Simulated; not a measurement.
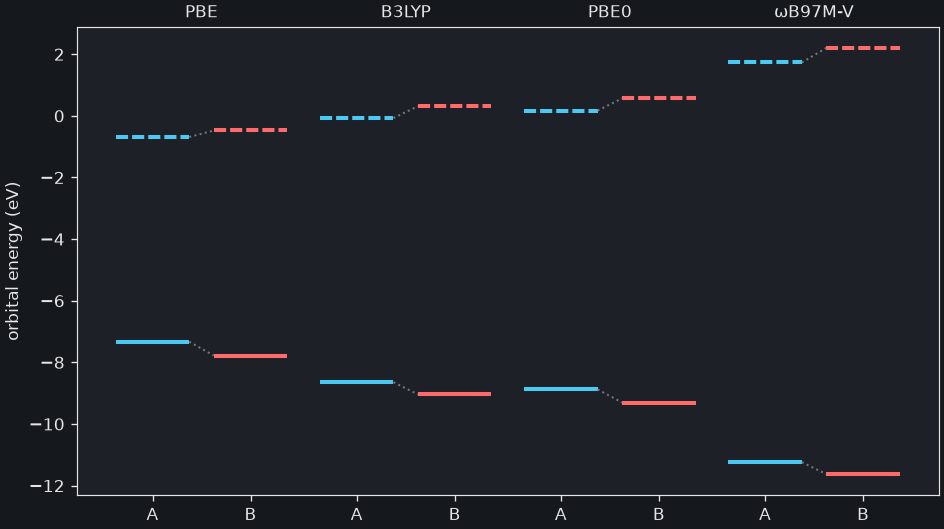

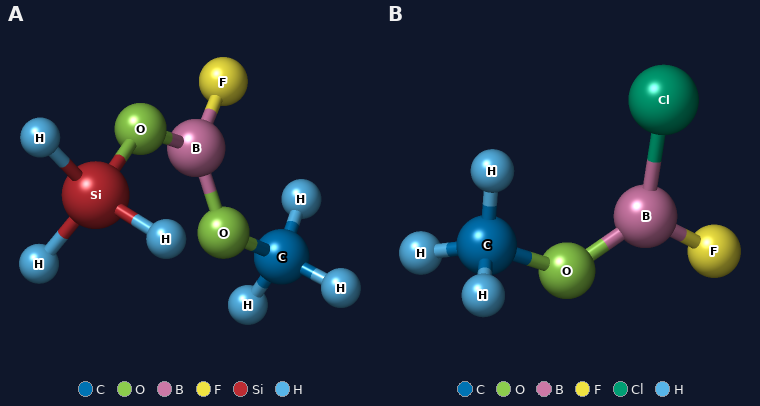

One change: A, CH₆BFO₂Si (SMILES COB(F)O[SiH3]), becomes B, CH₃BClFO (SMILES COB(F)Cl). SiH₃O (bound through O) on B is replaced by Cl. HOMO (solid) and LUMO (dashed) computed in def2-TZVPP at PBE0-D4/def2-TZVP geometries, both minima by their frequencies, gas phase. Empty levels above zero depend strongly on the basis.

Q: What does the change do to HOMO and LUMO?

A: PBE: the HOMO falls by 0.45 eV, the LUMO rises by 0.21 eV, and the separation goes from 6.64 to 7.30 eV. B3LYP: the HOMO falls by 0.40 eV, the LUMO rises by 0.38 eV, and the separation goes from 8.57 to 9.35 eV. PBE0: the HOMO falls by 0.43 eV, the LUMO rises by 0.40 eV, and the separation goes from 9.05 to 9.87 eV. ωB97M-V: the HOMO falls by 0.39 eV, the LUMO rises by 0.47 eV, and the separation goes from 12.97 to 13.83 eV.

Q: Do the functionals agree on the effect?

A: They agree on the direction for both levels; the HOMO shift lies between −0.45 and −0.39 eV and the LUMO shift between 0.21 and 0.47 eV, while the separations themselves differ by up to 6.5 eV between functionals.

Known limits of this run: one conformer of each flexible molecule.
